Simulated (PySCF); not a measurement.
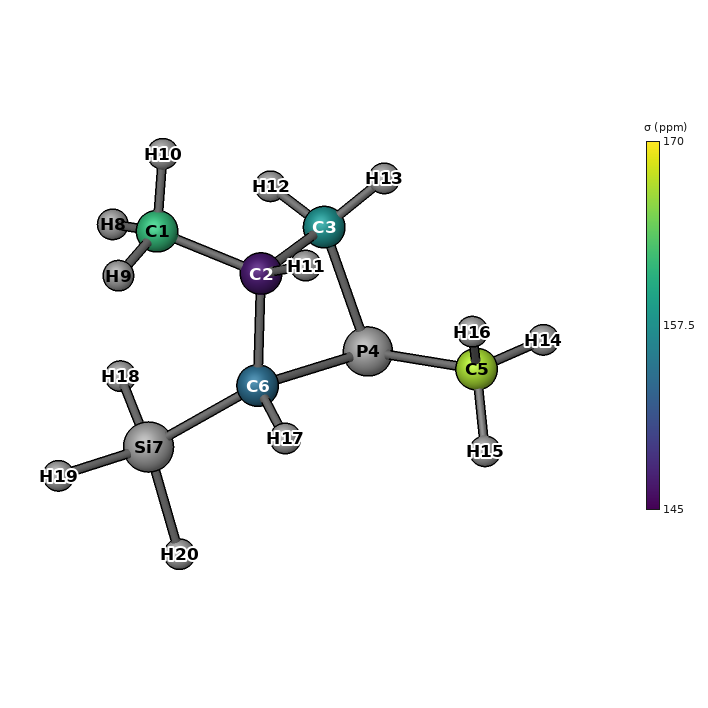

Atoms are coloured by their isotropic NMR shieldings (C only, the others grey). Geometry: a frame of a GFN2-xTB molecular-dynamics simulation, not a minimum. Properties computed with GIAO PBE0/pcSseg-1 NMR shielding, non-relativistic, gas phase (PySCF 2.14.0).

Give the isotropic NMR shieldings of the C atoms atom by atom.

```csv
atom,σ (ppm)
C1,161.7
C2,146.8
C3,157.4
C5,166.7
C6,153.9
```

Run time: the PBE0/pcSseg-1 NMR shielding run behind this (20 atoms in its input) needed 34 s of wall time on one thread of Arm Neoverse V2, with a peak memory of 0.94 GiB. The host was shared with other jobs, which can slow a run.
